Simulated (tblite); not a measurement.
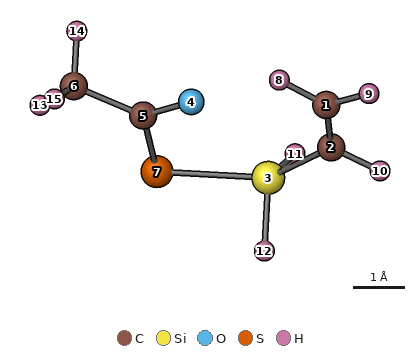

**Figure 1.** The starting structure (ball-and-stick view, seen at a tilt; atoms are numbered from 1 in the order of the input). Bond lengths as drawn: C–C 1.32 to 1.50 Å, C–H 1.08 to 1.09 Å, C–O 1.22 Å, C–S 1.71 Å, C–Si 1.89 Å, H–Si 1.46 to 1.47 Å and S–Si 2.32 Å.

**Run report: C4H8OSSi, saddle-point search**

System: C4H8OSSi.
Method: GFN2-xTB saddle search (eigenvector following) and harmonic vibrations, gas phase (tblite 0.8.0).

## Output
```
step      E/eV     max force
  0    -589.17213   0.1285
  1    -589.16908   0.0221
  2    -589.17118   0.0576
  3    -589.17128   0.0427
  4    -589.17511   0.0857
  5    -589.17243   0.0361
  6    -589.17451   0.0440
  7    -589.17687   0.0539
  8    -589.17944   0.0622
  9    -589.18234   0.0688
 10    -589.18558   0.0744
 11    -589.18914   0.0794
 12    -589.19299   0.0872
 13    -589.19712   0.0932
 14    -589.20152   0.0986
 15    -589.20621   0.1047
 16    -589.21111   0.1092
 17    -589.21634   0.1153
 18    -589.22181   0.1209
 19    -589.22753   0.1258
 20    -589.23349   0.1300
 21    -589.23954   0.1343
 22    -589.24593   0.1384
 23    -589.25325   0.1431
 24    -589.26087   0.1468
 25    -589.26909   0.1497
 26    -589.27688   0.1531
 27    -589.28404   0.1547
 28    -589.29184   0.1571
 29    -589.29966   0.1580
 30    -589.30729   0.1586
 31    -589.31642   0.1591
 32    -589.32571   0.1580
 33    -589.33876   0.1561
 34    -589.35774   0.1597
 35    -589.37816   0.1479
 36    -589.40299   0.1362
 37    -589.42882   0.1238
 38    -589.44835   0.3346
 39    -589.44195   0.1283
 40    -589.45228   0.1002
 41    -589.46503   0.0853
 42    -589.48122   0.0909
 43    -589.49001   0.1695
 44    -589.48570   0.0588
 45    -589.49091   0.0690
 46    -589.49481   0.0453
 47    -589.49868   0.0724
 48    -589.50111   0.0877
 49    -589.50193   0.1898
 50    -589.50186   0.0510
 51    -589.50260   0.0447
 52    -589.50337   0.0728
 53    -589.50408   0.1013
 54    -589.50476   0.1172
 55    -589.50549   0.1159
 56    -589.50647   0.1162
 57    -589.50687   0.2217
 58    -589.50715   0.0735
 59    -589.50775   0.0661
 60    -589.50839   0.0981
 61    -589.50901   0.0830
 62    -589.50929   0.0430
 63    -589.50787   0.1465
 64    -589.50948   0.0142
 65    -589.50949   0.0670
 66    -589.50957   0.0072
 67    -589.50965   0.0287
 68    -589.50962   0.0036
lowest wavenumbers (cm-1): -219.7 43.1 45.5 71.7 97.3 201.6
```

## Trajectory as extended XYZ (Å, eV, eV/Å), 7 of the 12 frames kept, from step=0 to step=68
```
15
Properties=species:S:1:pos:R:3:forces:R:3 step=0 energy=-589.17213
C     2.5141    0.7638    0.0871   -0.0020   0.0050   0.0090
C     2.2748   -0.5368    0.0896    0.0100   0.0050  -0.0010
Si    0.6797   -1.5432    0.0352   -0.0740  -0.0890  -0.0010
O    -0.3509    0.7078   -0.0257   -0.0470   0.1190  -0.0120
C    -1.4850    0.2488   -0.0551    0.0060  -0.0120  -0.0010
C    -2.7265    1.0812   -0.1071    0.0170   0.0040   0.0000
S    -1.6397   -1.4500   -0.0338    0.0980  -0.0020   0.0100
H     1.7152    1.4827    0.0541    0.0090  -0.0010  -0.0020
H     3.5196    1.1572    0.1204   -0.0190   0.0080  -0.0030
H     3.1244   -1.2126    0.1244    0.0090   0.0160   0.0030
H     0.7588   -2.2965   -1.2188   -0.0080  -0.0200  -0.0100
H     0.6817   -2.3050    1.2869   -0.0060  -0.0250   0.0060
H    -3.6092    0.4495   -0.1398    0.0000   0.0280   0.0010
H    -2.6939    1.7243   -0.9859    0.0040  -0.0170  -0.0180
H    -2.7632    1.7289    0.7683    0.0010  -0.0180   0.0180
15
Properties=species:S:1:pos:R:3:forces:R:3 step=12 energy=-589.19299
C     2.5012    0.7740    0.1379   -0.0070   0.0000   0.0080
C     2.2717   -0.5271    0.0738    0.0000   0.0030   0.0170
Si    0.6680   -1.5252    0.0651   -0.0020   0.0000   0.0040
O    -0.3402    0.6304   -0.2417   -0.0250  -0.0330  -0.0720
C    -1.4849    0.2081   -0.0971    0.0210  -0.0050  -0.0120
C    -2.6993    1.0779   -0.1387    0.0040   0.0030  -0.0050
S    -1.6624   -1.4577    0.1891    0.0120   0.0300   0.0810
H     1.6967    1.4852    0.1952    0.0000  -0.0030   0.0030
H     3.5021    1.1793    0.1241   -0.0060   0.0030   0.0060
H     3.1273   -1.1929    0.0100   -0.0080   0.0070   0.0210
H     0.6570   -2.2487   -1.2065   -0.0320   0.0420  -0.0160
H     0.7337   -2.3162    1.3001    0.0260  -0.0430  -0.0260
H    -3.5991    0.4785   -0.2409    0.0070   0.0050  -0.0050
H    -2.6172    1.7873   -0.9607    0.0030   0.0010   0.0030
H    -2.7545    1.6471    0.7902    0.0060  -0.0110  -0.0070
15
Properties=species:S:1:pos:R:3:forces:R:3 step=24 energy=-589.26087
C     2.4877    0.7798    0.1879   -0.0120   0.0090   0.0120
C     2.2595   -0.5151    0.0478   -0.0080   0.0080   0.0260
Si    0.6562   -1.5096    0.0974   -0.0090   0.0060   0.0000
O    -0.3427    0.5280   -0.4700   -0.0320  -0.0720  -0.0890
C    -1.4758    0.1825   -0.1351    0.0260  -0.0140  -0.0070
C    -2.6711    1.0775   -0.1737    0.0080   0.0050  -0.0060
S    -1.6468   -1.4033    0.4468    0.0280   0.0530   0.1340
H     1.6873    1.4783    0.3572   -0.0120   0.0100   0.0010
H     3.4817    1.1966    0.1222   -0.0120   0.0100   0.0120
H     3.1086   -1.1671   -0.1305   -0.0080   0.0070   0.0370
H     0.5473   -2.2207   -1.1725   -0.0650   0.0710  -0.0260
H     0.8038   -2.3304    1.3093    0.0390  -0.0760  -0.0600
H    -3.5671    0.5026   -0.3960    0.0260   0.0160  -0.0090
H    -2.5322    1.8728   -0.9035    0.0190  -0.0170   0.0040
H    -2.7961    1.5281    0.8127    0.0110  -0.0140  -0.0290
15
Properties=species:S:1:pos:R:3:forces:R:3 step=37 energy=-589.42882
C     2.4023    0.8333    0.1983   -0.0240   0.0170   0.0100
C     2.2139   -0.4732    0.1109    0.0220  -0.0050   0.0070
Si    0.6198   -1.4751    0.0318    0.0170  -0.0070  -0.0140
O    -0.3533    0.2468   -0.6786   -0.0930  -0.0640   0.0470
C    -1.4558    0.0836   -0.1198    0.0570   0.0010   0.0210
C    -2.5672    1.0755   -0.1775    0.0120  -0.0040  -0.0040
S    -1.6086   -1.3253    0.7843    0.0460   0.0740   0.0880
H     1.5773    1.5245    0.2688    0.0390  -0.0350  -0.0150
H     3.3907    1.2704    0.1948   -0.0450   0.0070   0.0270
H     3.0858   -1.1161    0.0446   -0.0560   0.0490   0.0290
H     0.3745   -2.1213   -1.2471   -0.0610   0.0240  -0.0230
H     0.8631   -2.4781    1.0948    0.0130  -0.0210  -0.0970
H    -3.5049    0.5744   -0.4141    0.0480   0.0120  -0.0140
H    -2.3598    1.8585   -0.9040    0.0240  -0.0440  -0.0080
H    -2.6779    1.5221    0.8127    0.0000  -0.0010  -0.0550
15
Properties=species:S:1:pos:R:3:forces:R:3 step=43 energy=-589.49001
C     2.3133    0.8574    0.2346    0.0150  -0.0120   0.0020
C     2.1819   -0.4540    0.1120   -0.0010   0.0220   0.0020
Si    0.6094   -1.4771   -0.0600    0.0040  -0.0190  -0.0330
O    -0.3570    0.1004   -0.7185   -0.1220  -0.0510   0.1060
C    -1.4237    0.0468   -0.0531    0.0680  -0.0270   0.0180
C    -2.4890    1.0780   -0.1846    0.0260   0.0170   0.0050
S    -1.5373   -1.2405    1.0071    0.0500   0.1260  -0.0600
H     1.4609    1.5151    0.2610   -0.0150   0.0110  -0.0050
H     3.2789    1.3361    0.3086   -0.0170  -0.0100   0.0150
H     3.0764   -1.0621    0.0949    0.0140  -0.0090   0.0080
H     0.2660   -2.1363   -1.3135   -0.0050   0.0040  -0.0010
H     0.8919   -2.5625    0.9122   -0.0160   0.0140  -0.0350
H    -3.4522    0.5999   -0.3507    0.0000  -0.0060  -0.0080
H    -2.2617    1.7625   -1.0008    0.0020  -0.0470   0.0310
H    -2.5577    1.6363    0.7507   -0.0030  -0.0110  -0.0460
15
Properties=species:S:1:pos:R:3:forces:R:3 step=55 energy=-589.50549
C     2.1782    0.8556    0.3082    0.0020  -0.0050   0.0010
C     2.1316   -0.4503    0.0965    0.0020   0.0040  -0.0010
Si    0.6076   -1.5244   -0.1633    0.0050   0.0090  -0.0090
O    -0.4190   -0.0711   -0.8550   -0.0770  -0.0250   0.0830
C    -1.3560    0.0597   -0.0176    0.0540  -0.0280  -0.0160
C    -2.4084    1.0966   -0.1901    0.0050  -0.0050   0.0000
S    -1.3184   -1.0041    1.2622    0.0150   0.0450  -0.0610
H     1.2867    1.4615    0.3430    0.0030  -0.0020   0.0020
H     3.1079    1.3846    0.4550   -0.0040  -0.0030   0.0020
H     3.0598   -1.0054    0.0753   -0.0020   0.0020   0.0000
H     0.2900   -2.2065   -1.4168    0.0030   0.0020   0.0000
H     0.8675   -2.6469    0.7694   -0.0060   0.0040   0.0010
H    -3.3868    0.6208   -0.2383   -0.0010  -0.0010  -0.0010
H    -2.2290    1.6660   -1.0993    0.0000   0.0020  -0.0020
H    -2.4116    1.7637    0.6708    0.0000   0.0010   0.0020
15
Properties=species:S:1:pos:R:3:forces:R:3 step=68 energy=-589.50962
C     2.1072    0.8354    0.3630    0.0000   0.0000   0.0000
C     2.0986   -0.4421    0.0183    0.0000   0.0000   0.0000
Si    0.6000   -1.5679   -0.1448    0.0000   0.0000   0.0000
O    -0.4835   -0.1838   -0.9334    0.0000   0.0000   0.0000
C    -1.3128    0.0835   -0.0234    0.0000   0.0000   0.0000
C    -2.3637    1.1198   -0.2079   -0.0020   0.0010   0.0000
S    -1.1548   -0.8236    1.3646    0.0000   0.0000   0.0000
H     1.1979    1.3761    0.5758    0.0000   0.0000   0.0000
H     3.0193    1.4057    0.4512    0.0000   0.0000   0.0000
H     3.0408   -0.9360   -0.1749    0.0000   0.0000   0.0000
H     0.2846   -2.3166   -1.3608    0.0000   0.0000   0.0000
H     0.8765   -2.6454    0.8346    0.0000   0.0000   0.0000
H    -3.3080    0.6282   -0.4455    0.0030   0.0020   0.0000
H    -2.0974    1.7831   -1.0282    0.0000  -0.0010   0.0030
H    -2.5046    1.6836    0.7114   -0.0010  -0.0020  -0.0020
```

The run was set up as follows.

## Input file
```
{"job": {"xc": "GFN2-xTB", "basis": "xTB", "kind": "saddle"}, "charge": 0, "multiplicity": 1}
C      2.514077     0.763756     0.087136
C      2.274797    -0.536784     0.089621
Si     0.679730    -1.543221     0.035168
O     -0.350890     0.707828    -0.025704
C     -1.484966     0.248837    -0.055095
C     -2.726496     1.081185    -0.107085
S     -1.639748    -1.449997    -0.033751
H      1.715233     1.482671     0.054129
H      3.519576     1.157178     0.120436
H      3.124448    -1.212618     0.124397
H      0.758786    -2.296526    -1.218824
H      0.681702    -2.304973     1.286911
H     -3.609179     0.449480    -0.139759
H     -2.693873     1.724304    -0.985927
H     -2.763197     1.728881     0.768346
```

The first line tells a small driver script what to run in tblite; the rest is the geometry in Å.

Run as:
```bash
OMP_NUM_THREADS=1 python <driver script> task.json out
```

## Summary

```tsv
quantity	value
outcome	converged
total energy	−589.5096 eV
point group	C1
hardware	1 CPU thread, shared host
wall time	20 s
peak memory	0.2 GiB
```

Hardware used: one thread of Arm Neoverse N1. The machine was shared with other jobs.
